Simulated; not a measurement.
# What other settings do to the phonons of Ba2C (model cell, started as cuprite), part 2 of 2

Aim: a phonon run on Ba2C (model cell, started as cuprite) at the usual settings, then tests of other inputs against it.

DFT PBEsol, scalar-relativistic, plane waves, PAW.

So far, highest frequency on the path or at a solved wavevector (cm⁻¹): step 3 (the dispersion) 233.

The structure was built from a prototype and need not be the compound's stable phase.

## 4. Test: another q mesh

The change under test: another q mesh. The response couples k to k + q. Against the base run the input also has a cap on SCF iterations.

Contents of input.yaml:

```yaml
crystal:
  lattice:
    - [6.1820686643, 0.0, 0.0]
    - [0.0, 6.1820686643, 0.0]
    - [0.0, 0.0, 6.1820686643]
  atoms:
    - { symbol: C, position: [0.0, 0.0, 0.0] }
    - { symbol: C, position: [0.5, 0.5, 0.5] }
    - { symbol: Ba, position: [0.25, 0.25, 0.25] }
    - { symbol: Ba, position: [0.75, 0.75, 0.25] }
    - { symbol: Ba, position: [0.75, 0.25, 0.75] }
    - { symbol: Ba, position: [0.25, 0.75, 0.75] }
kpoints:
  mp_grid: { grid: [6, 6, 6] }
hamiltonian:
  xc: pbesol
scf:
  occupations: { method: methfessel_paxton, width: 0.2 }
  max_iter: 90
output:
  eigenvalues: true
phonons:
  method: dfpt
  qmesh: [5, 5, 5]
  temperatures: { t_max: 1000, t_step: 50 }
  qpath:
    path:
      - [[0.0, 0.0, 0.0], [0.0, 0.5, 0.0], [0.5, 0.5, 0.0], [0.0, 0.0, 0.0], [0.5, 0.5, 0.5], [0.0, 0.5, 0.0]]
      - [[0.5, 0.5, 0.5], [0.5, 0.5, 0.0]]
    npoints: 10
```

Command:

```sh
$ dft run input.yaml --threads 8 --pin off --max-ram 14336MiB --backend cpu --events-out ev --progress --plain --runs-dir out
```

Numbers of over 12 decimals in the logs are rounded to 6 here.

The program printed:

```text
Warning: phonons: the dynamical matrix that this run interpolates holds no multipole term above the dipole-dipole one, and a site of this crystal is no centre of inversion, so its interpolated transverse optical and acoustic branches and sound speeds can stay off near Gamma, and the density of states and the thermodynamics with them. What a run solves at a wave vector of phonons.qpoints, Gamma apart, where the deck admits one, is free of this, and under fd what a larger phonons.supercell samples
Warning: the 6x6x6 k mesh does not hold 124 of the 125 requested q, among them q = (0, 0, 0.2) of phonons.qmesh (the mesh's divisions times q: (0, 0, 1.200000)), which it misses, and the deck smears. If the converged state has partly filled bands (fractional occupations, or a band filled at one k or k + q and empty at another: a metal; a gapped crystal whose smearing reaches a band edge, as Fermi-Dirac does for a gap under about twenty widths; or one whose k mesh leaves the Fermi level beyond a band edge at some k + q) the run will refuse this, after the SCF or at the pair pass of the first q whose k + q partners show such bands. [rest of the remark cut]
Warning: the 6x6x6 k mesh does not hold 124 of the 125 requested q, among them q = (0, 0, 0.2) of phonons.qmesh (the mesh's divisions times q: (0, 0, 1.200000)), which it misses. Where each spin channel of the converged state fills one whole number of bands, its own, at every k and k + q (a gapped crystal under scf.occupations.method: fixed, without spin polarisation, is such a state), the run solves such a q all the [...]
Engine: dft, aarch64-unknown-linux-gnu
Pseudopotentials: kind: paw
Pseudopotential: C, paw, valence charge 4, recommended cutoff 420 eV (normal), C.paw
Pseudopotential: Ba, paw, valence charge 10, recommended cutoff 420 eV (normal), Ba.paw
Functional definition: PBEsol
  exchange = pbesol_x
  correlation = pbesol_c
Crystal: 6 atoms, lattice volume = 236.266 Å³
Basis set: ecut = 420 eV (smoothed over ±3.0 %; plane waves to 437.0 eV, density to 1747.9 eV), 4945 PW (Γ), exchange–correlation on 96×96×96 points (8 copies of the dense FFT grid, shifted against one another)
Bands: 30, of which v1, the nominal top of the filled ones, is band 24 counted from 1 (23 counted from 0)
Symmetry: 48 space group operations
k-points: 68 of 216 (irreducible under 2 space group operations, time reversal used)
Non-local potential: C, projectors of the file, l = 0: 2, l = 1: 2, l = 2: 1
Non-local potential: Ba, projectors of the file, l = 0: 3, l = 1: 2, l = 2: 2, l = 3: 2
PAW form: soft (Blöchl's): semilocal exchange-correlation on the pseudo side does not see the compensation charge
[...]
SCF 1 converged in 10 iterations: F = -23937.959061 eV  dr2 = 1.21e-12
[...]
k-points: 20 of 216
[...]
eigensolver tolerance schedule: the retry pair's looser diagonalisation over-reported the residual by 73123.01 of it (diagonalisation noise at an unbounded share of the residual, at the tolerance the schedule requests for it); recorded, not acted on — ethr = c·dr2/N_el stays at c = 1.0e-1
[...]
SCF 2 converged in 10 iterations: F = -23937.959061 eV  dr2 = 1.06e-14
[...]
phonons: the bands overlap, so this run is a metal and interpolates without the dipole-dipole term. If the crystal is really an insulator or semiconductor, its LO-TO splitting is missing
DFPT response loops at Γ: preconditioner auto → Kerker (q_TF=auto, 2.092 Å⁻¹) (partly filled bands, converged f_vac=0.000); β = 1.00, the filter's whole step (`scf.mixing.beta` (0.50) is not read by the response loops under this deck's `scf.mixing.preconditioner`; to damp them name `kerker` or `kerker_dos`, under which they read `scf.mixing.beta`, and type it under 1.00, their step now; both keys bind the ground state too); Broyden in place of MSR1
Step failed. What follows is not a result of the run: it is the report of the last solve that finished, which converged after 10 SCF iterations.
Free energy (F): -23937.959061 eV
Harris-Foulkes:  -23937.959061 eV  (|F-HF|=0.00e0)
Internal energy: -23937.932070 eV  (E = F + TS)
E sigma→0 (E₀):  -23937.952313 eV
Entropy (-TS):   -0.026991 eV (-4.499 meV/atom)
Fermi energy:    6.397618 eV
--- Per-component energies (eV) ---
  E_band       = -270.628303
  E_kinetic    = 836.480195
  E_local      = -1688.632672  (includes V_loc(G=0)·N_el)
  E_nonlocal   = 290.317061
  E_hartree    = 551.210521
  E_xc         = -756.519884
  E_vxc        = -652.852250  (∫ρ·V_xc dr)
  E_paw        = -20750.507094  (= ΣΔE_a)
  E_vpaw       = -158.361693  (= ΣTr[D̂ρ^β])
  E_aug_tail   = 0.000000  (compensation charges beyond the density's cutoff)
  E_ewald      = -2420.928129
  E_core_change = 0.647934  (= ΣΔE_core)
  E_smearing   = -0.026991  (= −TS)
  E_closure    = 0.000000  (closes the sum)
  Σ components = -23937.959061   (vs F -23937.959061, Δ=0.00e0)
--- Band table (eV; the first three rows and the last of 68) ---
  k-point 0: bands = [... 20 lower, 4.5461, 4.6611, 6.5955, 6.5955, 7.0954, 7.0954, 7.0954, 7.1426, ... 8 higher]
  k-point 1: bands = [... 20 lower, 4.6886, 4.8070, 6.5522, 6.6869, 6.6869, 6.7186, 7.1075, 7.1606, ... 8 higher]
  k-point 2: bands = [... 20 lower, 5.0424, 5.1729, 6.1829, 6.1829, 6.3936, 6.8606, 7.0724, 7.4045, ... 8 higher]
  k-point 67: bands = [... 20 lower, 4.8288, 6.2776, 6.2776, 6.2776, 6.6730, 6.6730, 6.6730, 8.5298, ... 8 higher]
End of that report.
Error: the 6x6x6 k mesh cannot serve 124 of the 125 requested q, among them q = (0, 0, 0.2) of phonons.qmesh (the mesh's divisions times q: (0, 0, 1.200000)), which it misses, and this state has partly filled bands (fractional occupations, or a band filled at one k or k + q and empty at another: a metal; a gapped crystal whose smearing reaches a band edge, as Fermi-Dirac does for a gap under about twenty widths; or one whose k mesh leaves the Fermi level beyond a band edge at some k + q). For such a state the DFPT dynamical matrix is right only where every k + q is again a mesh point; [rest of the remark cut]
```

Wall time 9.9 s (8 threads of Arm Neoverse V2, shared host); peak memory 1.7 GiB.

The run ended with an error after its SCF cycle had converged; no result of it is taken.

The fault put into the input: a q mesh that the k mesh doesn't hold.

## 5. Test: Methfessel-Paxton smearing 0.05 eV

The change under test: Methfessel-Paxton smearing 0.05 eV. Smearing changes how the states near the Fermi level or the gap screen a displacement.

input.yaml, as its differences from that of step 4:

```diff
@@ -17,4 +17,3 @@
 scf:
-  occupations: { method: methfessel_paxton, width: 0.2 }
-  max_iter: 90
+  occupations: { method: methfessel_paxton, width: 0.05 }
 output:
@@ -23,3 +22,3 @@
   method: dfpt
-  qmesh: [5, 5, 5]
+  qmesh: [2, 2, 2]
   temperatures: { t_max: 1000, t_step: 50 }
```

The program printed:

```text
[...]
Crystal: 6 atoms, lattice volume = 236.266 Å³
Basis set: ecut = 420 eV, 4625 PW (Γ), exchange–correlation on 96×96×96 points (8 copies of the dense FFT grid, shifted against one another)
Bands: 30, of which v1, the nominal top of the filled ones, is band 24 counted from 1 (23 counted from 0)
Symmetry: 48 space group operations
k-points: 20 of 216
[...]
SCF iter   1: F=—  HF=-23937.960084 eV  |F-HF|=—  |Δ(HF+E_count)|=         —  Δρ=5.72e-3  dr2=1.43e-1  ethr=1.77e-3  ⟨swp⟩=9.4  Hψ=3340  notcnv=0
[...]
SCF iter  10: F=-23937.938599 eV  HF=-23937.938599 eV  |F-HF|=1.09e-11  |Δ(HF+E_count)|=  1.09e-11  S|Δr|=    0.00e0  Δρ=1.63e-8  dr2=5.30e-13  ethr=1.00e-12  ⟨swp⟩=8.6  Hψ=3013  notcnv=0
SCF 1 converged in 10 iterations: F = -23937.938599 eV  dr2 = 5.30e-13
[...]
SCF iter   6: F=-23937.938599 eV  HF=-23937.938599 eV  |F-HF|=0.00e0  |Δ(HF+E_count)|=  1.09e-11  S|Δr|=    0.00e0  Δρ=4.36e-8  dr2=5.05e-12  ethr=1.00e-12  ⟨swp⟩=2.5  Hψ=1177  notcnv=0
SCF 2 converged in 6 iterations: F = -23937.938599 eV  dr2 = 5.05e-12
[...]
SCF converged after 10 iterations
[...]
Free energy (F): -23937.938599 eV
[...]
Internal energy: -23937.931601 eV  (E = F + TS)
E sigma→0 (E₀):  -23937.936850 eV
Entropy (-TS):   -0.006999 eV (-1.166 meV/atom)
Fermi energy:    6.406393 eV
[...]
--- Band table (eV; the first three rows and the last of 20) ---
  k-point 0: bands = [... 20 lower, 4.5434, 4.6614, 6.5961, 6.5961, 7.0913, 7.0913, 7.0913, 7.1423, ... 2 higher]
  k-point 1: bands = [... 20 lower, 4.6859, 4.8073, 6.5516, 6.6840, 6.6840, 6.7192, 7.1071, 7.1579, ... 2 higher]
  k-point 2: bands = [... 20 lower, 5.0398, 5.1729, 6.1801, 6.1801, 6.3915, 6.8603, 7.0730, 7.4038, ... 2 higher]
  k-point 19: bands = [... 20 lower, 4.8260, 6.2773, 6.2773, 6.2773, 6.6700, 6.6700, 6.6700, 8.5307, ... 2 higher]
[...]
ASR residual: 1.293e-5 → 0.000e0 eV/Å²; symmetrization residual: 3.846e-7 eV/Å²
  ASR residual per site (eV/Å²): 1.29e-5 1.29e-5 3.57e-6 3.57e-6 3.57e-6 3.57e-6
[...]
--- Phonons (arbitrary-q DFPT): 4 irreducible q on the 2×2×2 mesh ---
[...]
interpolated dispersion: 62 rows × 18 modes
[...]
```

It took 1.8 min on 8 threads; peak memory 2.6 GiB.

This step gave:

| Property | Result |
| --- | --- |
| sum-rule residual before enforcement | 1.29e-5 eV/Å² |
| lowest frequency on the path | -210.5 cm⁻¹ |
| highest frequency on the path or at a solved wavevector | 233.2 cm⁻¹ |
| highest optical mode at the zone centre (no LO-TO term) | 205.6 cm⁻¹ |
| lowest optical zone-centre mode | -158.3 cm⁻¹ |
| lowest mode on the q mesh (acoustic modes at Γ apart) | -200.2 cm⁻¹ |

Frequencies (cm⁻¹) solved at each irreducible wavevector; negative means imaginary. Frequencies by wavevector, by row:

```csv
q in reciprocal lattice units,star,mode 1,mode 2,mode 3,mode 4,mode 16,mode 17,mode 18
0 0 0,1,-158.3,-158.3,-158.3,-112.6,205.6,205.6,205.6
0 0 -0.5,3,-200.2,-200.2,-187.4,-187.4,102.3,233.2,233.2
0 -0.5 -0.5,3,-165.3,-165.3,-140.9,-140.9,105.2,195.3,195.3
-0.5 -0.5 -0.5,1,-135.7,-135.7,-135.7,-115.7,159.5,159.5,159.5
```

Patterns of degenerate modes are one choice out of their space. The modes at Γ (shares of kinetic energy by element, %) (negative means imaginary):

```csv
mode,frequency (cm⁻¹),symmetry,C %,Ba %
1,-158.3,T2g,100,0
2,-158.3,T2g,100,0
3,-158.3,T2g,100,0
4,-112.6,T1u,33,67
5,-112.6,T1u,33,67
6,-112.6,T1u,33,67
7,0.0,acoustic,4,96
8,0.0,acoustic,4,96
9,0.0,acoustic,4,96
10,25.2,T2u,0,100
11,25.2,T2u,0,100
12,25.2,T2u,0,100
13,38.5,Eu,0,100
14,38.5,Eu,0,100
15,110.7,A2u,0,100
16,205.6,T1u,63,37
17,205.6,T1u,63,37
18,205.6,T1u,63,37
```

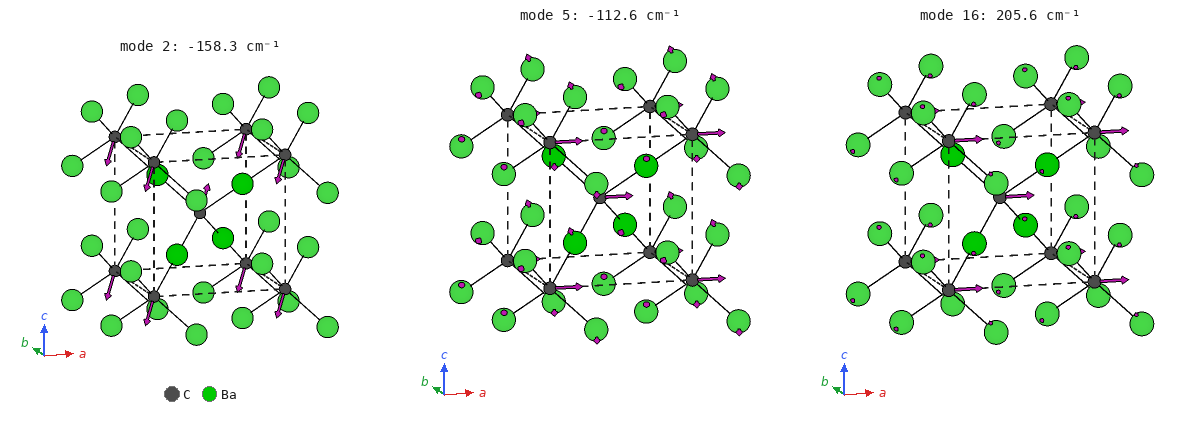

Displacement patterns of modes 2, 5 and 16 at Γ; arrows are exaggerated. Some periodic images of atoms are drawn too.

With Methfessel-Paxton smearing 0.05 eV the modes on the same q mesh, paired by rank, move by up to 112.6 cm⁻¹.

## 6. What came out

```yaml
highest_optical_mode_at_the_zone_centre_no_lo_to_term_base: 203 cm⁻¹
lowest_optical_zone_centre_mode_base: -114 cm⁻¹
highest_optical_mode_at_the_zone_centre_no_lo_to_term_methfessel_paxton_smearing_0p05_ev: 206 cm⁻¹
lowest_optical_zone_centre_mode_methfessel_paxton_smearing_0p05_ev: -158 cm⁻¹
```

In words: With another q mesh the run ended with an error: a q mesh that the k mesh doesn't hold. With Methfessel-Paxton smearing 0.05 eV the modes on the same q mesh, paired by rank, move by up to 112.6 cm⁻¹. The base run itself has imaginary modes: it ran to its end, but the structure is not a minimum. With no gap, or one that is small against the smearing, the frequencies hang on the k mesh and the smearing, most of all near Kohn anomalies. Spin-orbit coupling is left out, which can matter for the heavy elements here. The starting cell was built on a prototype and not taken from a measurement, so the phase need not exist. These are harmonic frequencies at zero temperature: anharmonic shifts, linewidths and thermal expansion are left out.

[Logs are printed without paths, hosts, clocks, repeated set-up lines and the standing remarks that a program may print on its own settings, such as how far it seeks lower states.]

[Hosts, paths, dates, database ids (printed as entryN), source tags and the programs' standing remarks are cut or masked in the printed files.]
